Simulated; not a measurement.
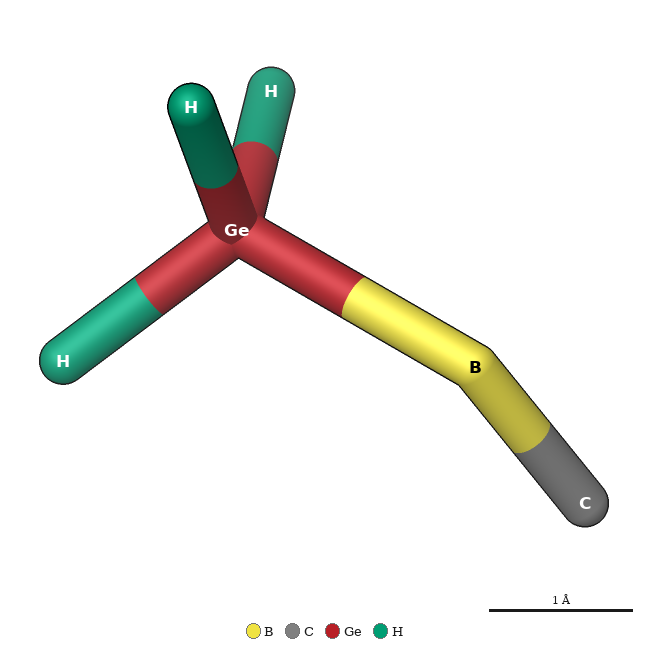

Starting geometry of the run.

The calculation was set up as follows.

```yaml
crystal:
  periodic: [false, false, false]
  atoms:
    - {symbol: B, position_ang: [0.971711, -1.088979, 0.241663]}
    - {symbol: C, position_ang: [0.689381, -2.145906, 1.159107]}
    - {symbol: Ge, position_ang: [-0.249851, 0.476331, -0.203929]}
    - {symbol: H, position_ang: [-1.561518, 0.091040, -0.926572]}
    - {symbol: H, position_ang: [0.666039, 1.220826, -1.240557]}
    - {symbol: H, position_ang: [-0.515762, 1.446698, 0.970287]}
basis:
  gaussian: {orbitals: def2-TZVP}
hamiltonian: {xc: pbe0, dispersion: d4}
relax: {f_tol: 0.005, max_steps: 200}
```

Command:

```sh
dft run in.yaml --threads 2 --pin off --events-out ev --progress --plain --max-ram 4352MiB
```

What the program printed (its end):

```
mean field -58263.96169725 eV, -2141.1610996423 hartree, gradient 7.6e-8 eV, S^2 0.000000; 3 other end points of the search recorded, 0 dependent functions left out
the calculation of the forces begins
reference -58263.96172738 eV, -2141.1611007494 hartree; 23, 23 occupied and 105, 105 virtual orbitals, 882 factors
Total energy: -58264.04860642 eV, -2141.1642934954 hartree
Atom 0 at     0.540400    -1.143810     0.496192 Å, force     0.000889    -0.001707     0.002288 eV/Å
Atom 1 at     1.115293    -2.327315     1.145794 Å, force    -0.001060     0.002022    -0.001776 eV/Å
Atom 2 at    -0.259896     0.534110    -0.297132 Å, force    -0.000371     0.000986    -0.000710 eV/Å
Atom 3 at    -1.595548     0.256394    -0.997616 Å, force    -0.000332    -0.000732    -0.000249 eV/Å
Atom 4 at     0.708043     1.229861    -1.261928 Å, force     0.000503    -0.000173    -0.000194 eV/Å
Atom 5 at    -0.508291     1.450769     0.914689 Å, force     0.000371    -0.000395     0.000641 eV/Å
Dipole moment:    -0.257386     0.528520    -0.295928 e Å
```

Cost: the PBE0-D4/def2-TZVP run behind this (6 atoms in its input) took 92 s on 2 threads of Arm Neoverse V1. The host was shared, so the time is rough. The program was a development build.
